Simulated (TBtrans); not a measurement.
# What passes: azulenedithiol between two carbon chains

The transmission of azulenedithiol between two carbon chains, at zero bias (PBE in SIESTA and TBtrans, DZP basis). The grey steps count the channels that the perfect lead has open at each energy, the most that could pass. Both spins are treated alike.

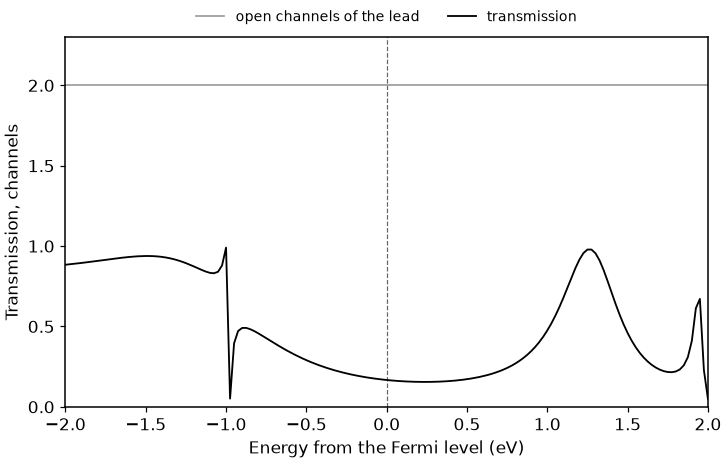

At the Fermi level the lead offers two channels for each spin, of which 0.167 gets through. That makes a conductance of 0.167 G₀ (G₀ = 2e²/h). Semilocal functionals put molecular levels too close to the Fermi level, which as a rule makes such conductances too large.

Unless a measurement is named, the values are calculated.

Run time: 6.5 s on 2 MPI ranks of Intel Xeon 6975P-C (Granite Rapids), shared host (TBtrans, transmission, PBE, H3C13S, 34 atoms, k-mesh 1×1×2, basis DZP, transverse mesh 1×1). The earlier runs whose files it reads are not counted.
